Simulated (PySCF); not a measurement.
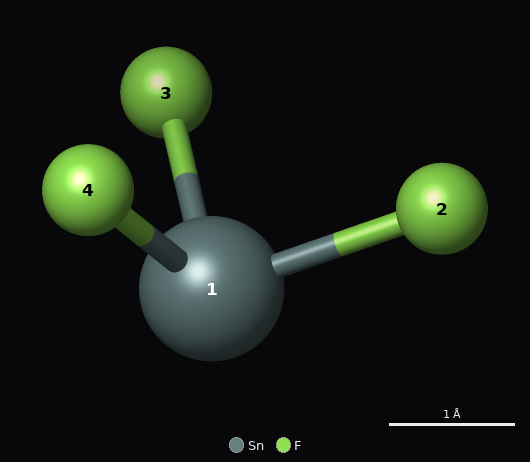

Orthographic view with a scale bar. State: charge −1, singlet. Computed geometry: PBE0/def2-SVPD with core potentials optimisation.

Reconstruct the coordinates (Å) as seen: x to the right, y up, z towards the viewer, origin at the mean of the atomic positions.

```xyz
4
SnF3
Sn  -0.12  -0.75  -0.23
F    1.72  -0.11   0.35
F   -0.49   0.82  -1.48
F   -1.11   0.04   1.36
```

The run behind this (4 atoms in its input) took 13 s on 2 threads of AMD EPYC 9R45 (Zen 5). The host was shared with other jobs.
